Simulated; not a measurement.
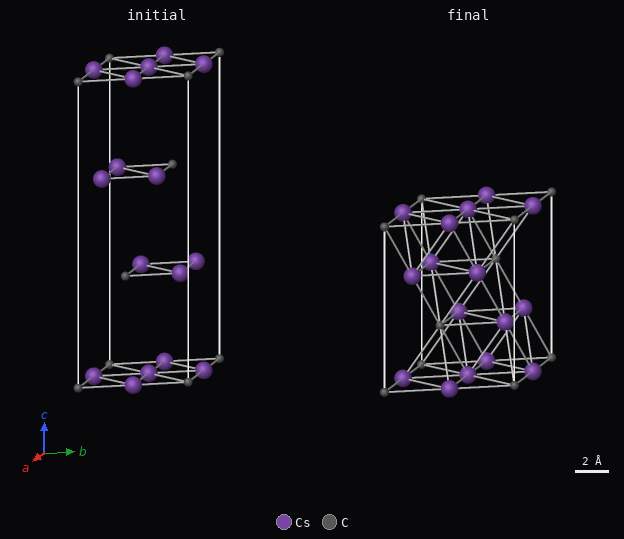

The structure of a crystal of Cs3C (a generated structure, set up in R-3m) (coarse preliminary run) before (left) and after (right) a relaxation, at one scale.

A ball-and-stick model of the conventional cell (3 times the calculation's cell), seen slightly off an axis. Lengths and directions refer to the drawn axes.

Theory: DFT PBE, scalar-relativistic, plane waves, PAW. Settings: plane-wave cutoff 420 eV; k-point mesh 3 × 3 × 3; occupations gaussian; smearing width 0.1 eV; collinear spin; cell and atoms relaxed; force threshold 0.04 eV/Å; at most 70 steps.

### What changed between the two?

No atom moves by more than 0.005 Å relative to the cell. Cell: a = b 7.028 → 8.307 Å (+18.2 %), c 19.467 → 10.523 Å (−45.9 %). Volume −24.5 %. Some distances before and after: C–Cs 6.799 → 4.249 Å, Cs–Cs 6.799 → 4.249 Å, C–Cs 3.514 → 4.154 Å, Cs–Cs 3.514 → 4.154 Å. New near contacts form: Cs–Cs (6.80 → 4.25 Å). The space group stays R-3m (No. 166). The energy falls by 1.263 eV per cell of the calculation in 10 accepted moves (11 points after the start). All forces vanish by symmetry, so only the cell relaxes. The pressure goes from 1.14 to 0.17 GPa. At 1 point the geometry stayed and the basis and grid were re-selected for the new cell (energy shift of 36.4 meV per cell of the calculation at most each time).

The PBE cell relaxation behind this (4 atoms in its input) took 2.2 min of wall time on one thread of Intel Xeon at 2.7 GHz, with a peak memory of 0.6 GiB. The command was `dft run input.yaml --threads 1 --pin off --max-ram 2560MiB --backend cpu --events-out ev --progress --plain --runs-dir out`. The host was shared with other jobs. The program was a development build.
